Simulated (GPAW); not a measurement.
# Where the electrons go in TaSe₂

TaSe₂ (space group P3̄m1, No. 164), a = 3.465 Å and c = 7.192 Å. Plotted is the density by PBE in GPAW (a 450 eV cutoff and 6 × 6 × 3 k-points) minus the superposed densities of free spherical atoms, in a plane that holds the shortest Ta–Se distance. The cell and the atoms were relaxed with PBE first. Red marks more electrons than in the free atoms, blue fewer; grey discs hide the 0.65 Å about each nucleus in or near the plane.

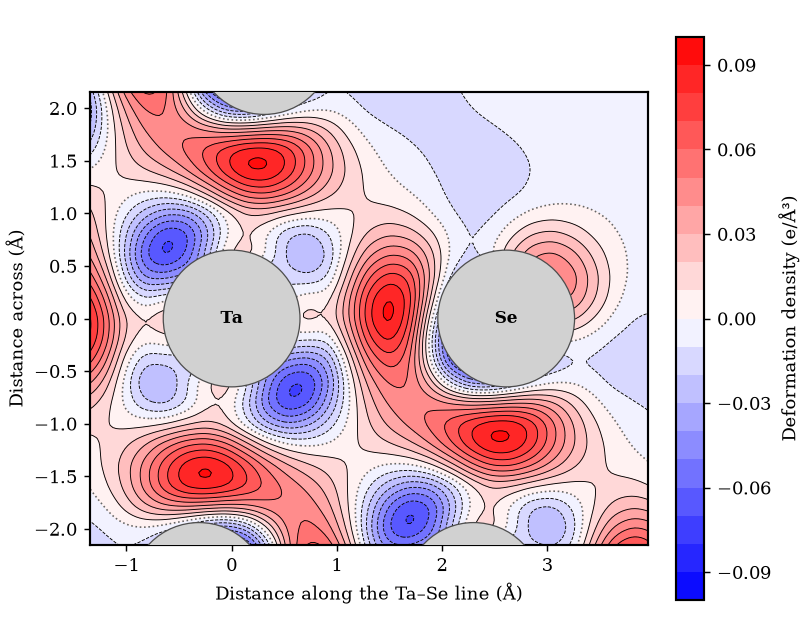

Ta and Se are 2.61 Å apart, and the deformation density between them is highest about halfway, at 0.098 e/Å³. This pile-up between the nuclei is the sign of a covalent bond. Counted over the region closer to an atom than to any other, the charges are Se −0.11 e and Ta +0.22 e (positive where electrons were lost). Charges counted in this way are much smaller than oxidation numbers. In the whole cell, more than half an ångström from the nuclei, the deformation density runs from −0.107 to 0.100 e/Å³.

Values given without a source come from calculations.

The run (GPAW, SCF and density, PBE, TaSe2, 3 atoms, k-mesh 6×6×3, cutoff 450 eV) took 6.5 s on 4 MPI ranks of Intel Xeon Platinum 8559C (Emerald Rapids), shared host.
